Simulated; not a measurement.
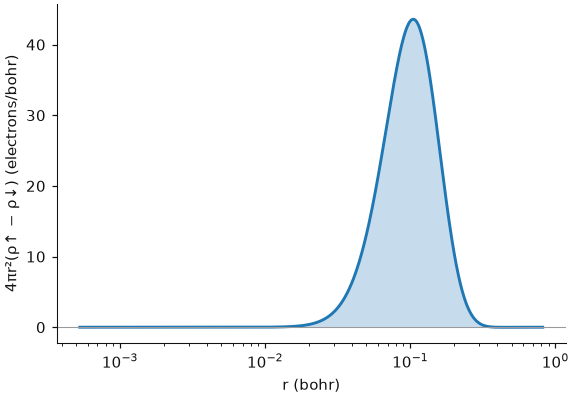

The americium ion Am⁷⁰⁺ in the configuration [Ar] 3d5 4s2 (high spin). The calculation used the in-house radial solver at this level: scalar-relativistic Kohn-Sham, r2SCAN, spin-polarised, spherical densities, finite nucleus.

```
Z 95
configuration [Ar] 3d5 4s2
relativity scalar-relativistic
functional r2scan,r2scan
spin polarised
nucleus finite rms 5.9048 fm
c 137.035999084
```

The plot shows the radial spin density.

> Read the plot.

The curve integrates to 5 unpaired electrons, held by 3d (+5). Its largest value, 43.6 electrons/bohr, lies near r = 0.11 bohr. Regions of the opposite sign are negligible.

The run behind this took 0.17 s (wall time) on one thread (processor not recorded).
